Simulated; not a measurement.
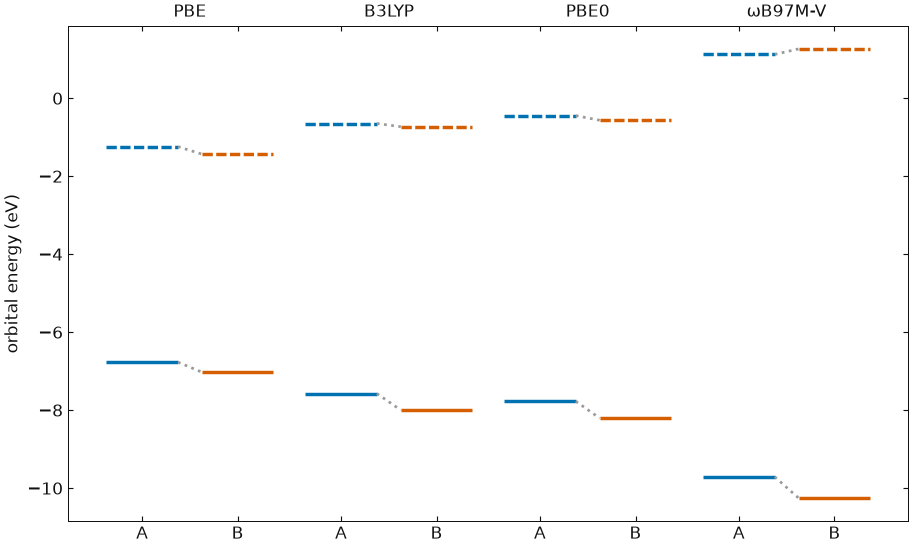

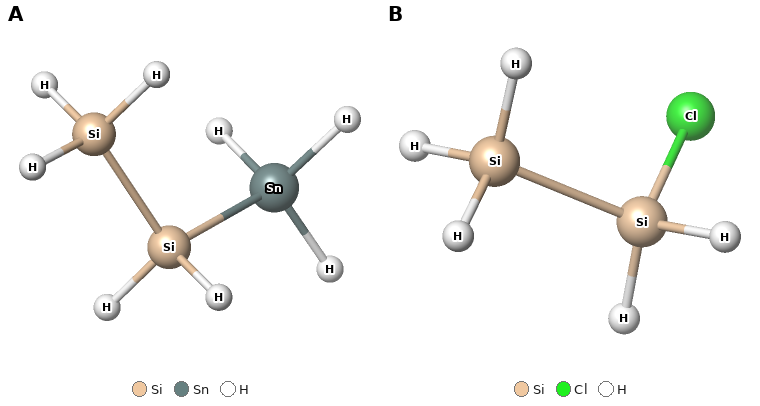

One change: A, SnSi₂H₈ (SMILES [SiH3][SiH2][SnH3]), becomes B, Si₂H₅Cl (SMILES [SiH3][SiH2]Cl). SnH₃ on Si is replaced by Cl. HOMO (solid) and LUMO (dashed) computed in def2-TZVPP at PBE0-D4/def2-TZVP geometries, both minima by their frequencies, gas phase. Empty levels above zero depend strongly on the basis.

What does the change do to HOMO and LUMO?

Answer. PBE: the HOMO falls by 0.25 eV, the LUMO falls by 0.19 eV, and the separation goes from 5.53 to 5.59 eV. B3LYP: the HOMO falls by 0.42 eV, the LUMO falls by 0.08 eV, and the separation goes from 6.93 to 7.27 eV. PBE0: the HOMO falls by 0.43 eV, the LUMO falls by 0.12 eV, and the separation goes from 7.33 to 7.64 eV. ωB97M-V: the HOMO falls by 0.55 eV, the LUMO rises by 0.14 eV, and the separation goes from 10.83 to 11.52 eV.

Do the functionals agree on the effect?

Answer. Not on every direction; the HOMO shift lies between −0.55 and −0.25 eV and the LUMO shift between −0.19 and 0.14 eV, while the separations themselves differ by up to 5.9 eV between functionals.

Caveats: core potentials past krypton; spin-orbit coupling is left out, and with Sn it can shift these values.
